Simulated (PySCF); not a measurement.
```xyz
11
charge 0, multiplicity 1
C    -1.3066   -0.3452   -0.5781
S    -0.1020   -0.4139    0.7575
O    -0.5719    0.3015    1.8967
O     0.3991   -1.7383    0.9161
C     1.3034    0.6136    0.0121
F     2.3340    0.7150    0.8305
F     0.8506    1.8342   -0.2759
F     1.7028    0.0502   -1.1284
H    -1.5663    0.6926   -0.7430
H    -2.1757   -0.9081   -0.2590
H    -0.8620   -0.7989   -1.4544
```

Work out the structure from the coordinates.

Formula C2H3F3O2S. As SMILES it reads `CS(=O)(=O)C(F)(F)F`. It has no ring. Among its groups: sulfone, C–F bond. This geometry has Cs symmetry. Coordination: 2 C tetrahedral; 1 S tetrahedral.

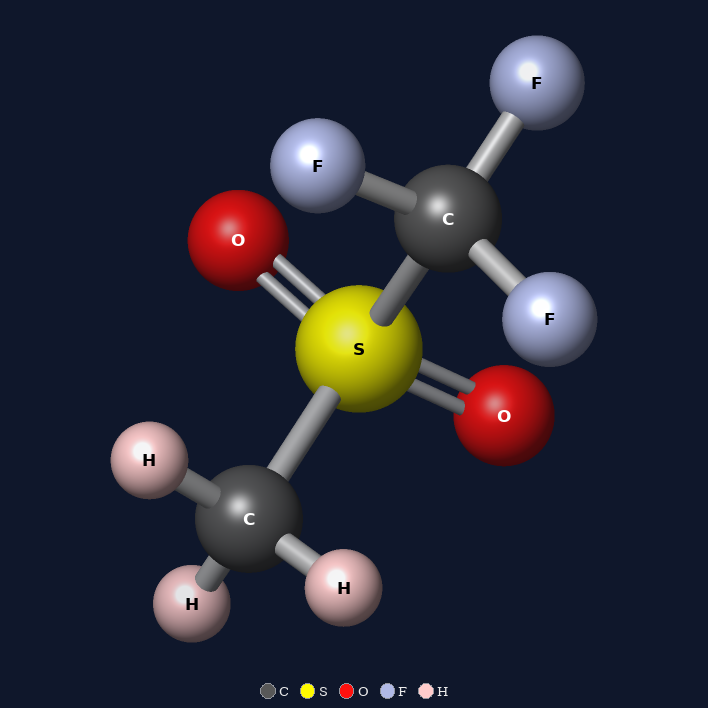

Simulated data, not a measurement (program: PySCF).

Timing: the PBE0/pcSseg-1 NMR shielding run behind this (11 atoms in its input) needed 25 s (wall time) on one thread (processor not recorded).
